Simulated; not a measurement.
**Single-point calculation of HI**

HI, multiplicity 3, computed with PBE-QIDH/def2-TZVPPD, UKS, core potentials def2-TZVPPD.

The geometry is that of the parent species in another charge or spin state. The geometry comes from this level: PBE0-D4/def2-TZVP.

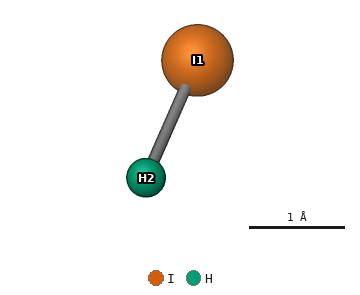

Fig. 1: The structure (ball-and-stick view, seen at an oblique angle; atoms are numbered from 1 in the order of the input).

**The input**
```yaml
crystal:
  periodic: [false, false, false]
  atoms:
    - {symbol: I, position_ang: [-0.683900, 0.245800, -0.346200]}
    - {symbol: H, position_ang: [0.683900, -0.245800, 0.346200]}
basis:
  gaussian:
    orbitals: def2-TZVPPD.json
total_charge: 0
magnetization:
  spin_polarized: true
  initial_magnetization: 2
hamiltonian:
  xc: {name: PBE-QIDH}
correlation:
  frozen_orbitals: {H: 0, I: 4}
accuracy: high
output: {orbitals: {seedname: orbitals}}
```

Command:
```bash
dft run job.yaml --threads 1 --pin off --max-ram 3480MiB --events-out events.jsonl --progress --plain --runs-dir runs
```

**The program's output**
```
Functional definition: PBE-QIDH
  name "PBE-QIDH"
  parameter a = 3^(-1/3)
  parameter c = 1/3
  exchange = (1 - a)*pbe_x + a*exact_x
  correlation = (1 - c)*pbe_c + c*(mp2_os + mp2_ss)
1193 factors; integrals over basis functions are off by at most 2.9e-9 eV
mean field evaluation 1: about -8103.1911 eV, gradient 6.8e0 eV
mean field evaluation 2: about -8103.2056 eV, gradient 6.8e0 eV
mean field evaluation 4: about -8103.6201 eV, gradient 1.3e0 eV
mean field evaluation 8: about -8103.6339 eV, gradient 6.7e-2 eV
mean field evaluation 16: about -8103.6341 eV, gradient 4.0e-4 eV
mean field -8103.63412414 eV, -297.8030612216 hartree, gradient 5.7e-8 eV, S^2 2.011482; 0 other end points of the search recorded, 0 dependent functions left out
4 core orbitals not correlated: weight in the atoms' cores, before any rotation towards them, 1.000 or more for the frozen orbitals, at most 0.000 for the correlated occupied ones
reference -8103.63412509 eV, -297.8030612564 hartree; 10, 8 occupied and 62, 64 virtual orbitals, 1193 factors
second order -14.48492822 eV of doubles, -0.00000000 eV of singles
Total energy: -8108.46243449 eV, -297.9804983543 hartree
```

**Key numbers**

| quantity | value |
| --- | --- |
| outcome | converged |
| total energy | −297.980498 hartree |
| SCF energy | −297.803061 hartree |
| basis functions | 76 |
| ⟨S²⟩ | 2.011 |
| SCF solution under orbital rotations | stable |
| HOMO (either spin) | −4.78 eV |
| LUMO (either spin) | −3.87 eV |
| hardware | 1 thread of Arm Neoverse V1, 24 GiB of memory available, shared host |
| wall time | 7.8 s |
| peak memory | 0.21 GiB |
